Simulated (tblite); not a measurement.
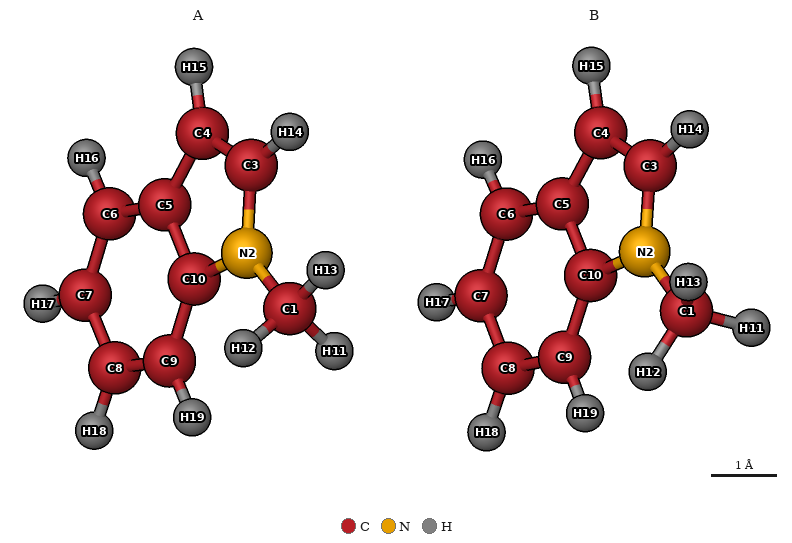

Two geometries of C9H9N, drawn at one scale. One is the start of a relaxation, the other its converged end. A ball-and-stick model, seen from a free direction.

Level of theory: tblite, GFN2-xTB geometry optimisation, gas phase. 

### Which geometry has the lower energy?

Structure A is the relaxed one. The atom that moves furthest after the best rigid fit is H13 (0.62 Å). Largest moves by element: H 0.62 Å, C 0.08 Å, N 0.05 Å. Near-neighbour distances that change, for instance: C5–C10 1.377 → 1.418 Å, C1–N2 1.471 → 1.434 Å, C1–H12 1.128 → 1.093 Å, C1–H13 1.124 → 1.089 Å. Among the angles between lasting bonds that change: C8–C9–H19 117.3° → 121.1°, C7–C8–C9 117.8° → 121.4°, H11–C1–H13 112.0° → 108.8°. Groups turn about C1–N2 by about 35°. Over 87 geometry steps the energy falls by 0.304 eV.
